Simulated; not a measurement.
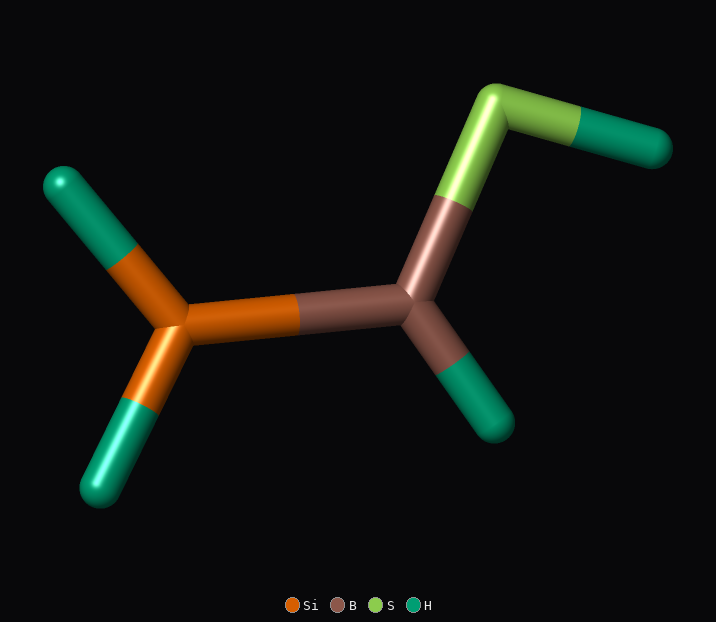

(Drawn from a calculation with the program.)

Every bond is drawn as one stick, whatever its order.

State: neutral, doublet.

Description:

Formula BH4SSi. SMILES: `[SiH2]BS`. It has no ring. Among its groups: Si–H bond, B–H bond. This geometry has Cs symmetry. It is an open-shell species. All atoms lie on one plane. Coordination: 1 Si trigonal planar; 1 B trigonal planar; 1 S bent.

Run time: the PBE0-D4/def2-TZVP relaxation behind this (7 atoms in its input) took 14 s of wall time on 2 threads of Intel Xeon 6975P-C. The host was shared, so the time is rough. The program was a development build.
